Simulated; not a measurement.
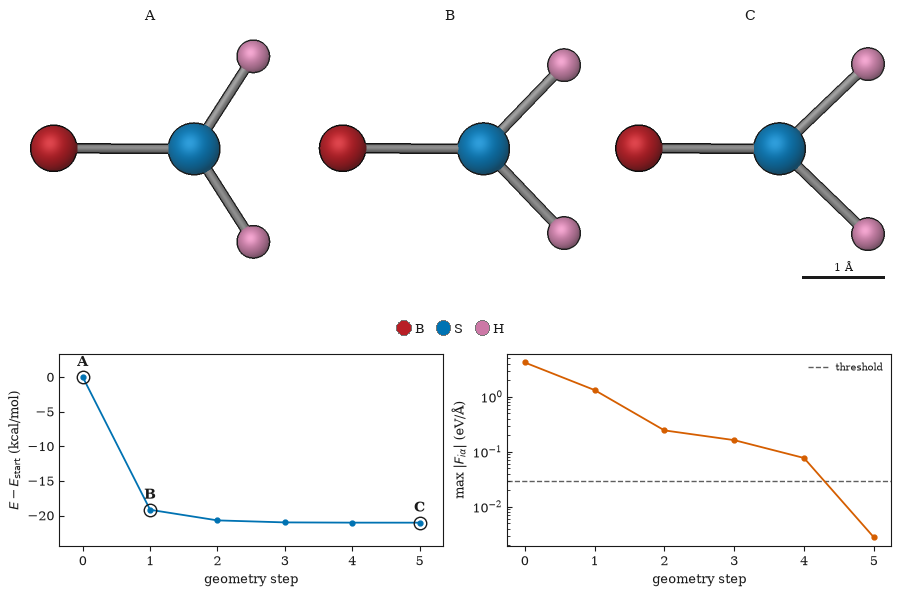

Frames of a relaxation of BH2S (charge −1), marked on the history of the run. A ball-and-stick model, seen at a tilt.

All numbers below come from RKS PBE-D4/def2-SVPD. Set-up: force threshold 0.03 eV/Å; at most 250 steps.

What happens along the run?

The energy falls by 21.0 kcal/mol in 5 geometry steps. The largest force component goes from 4.2 to 0.0028 eV/Å. The largest moves after the best rigid fit, 0.21 Å, are those of H atoms. By element the largest moves are H 0.21 Å, B 0.18 Å, S 0.18 Å. Some distances before and after: H–S 1.360 → 1.519 Å. Among the angles between lasting bonds that change: H–S–H 114.5° → 87.4°, B–S–H 122.7° → 136.3°. Cost: 5.5 s on 2 threads of Arm Neoverse V1 (shared host). From step 0 to 1: H atoms move most (0.17 Å), energy −19.2 kcal/mol. From step 1 to 5: S and H atoms move most (0.05 Å), energy −1.86 kcal/mol.
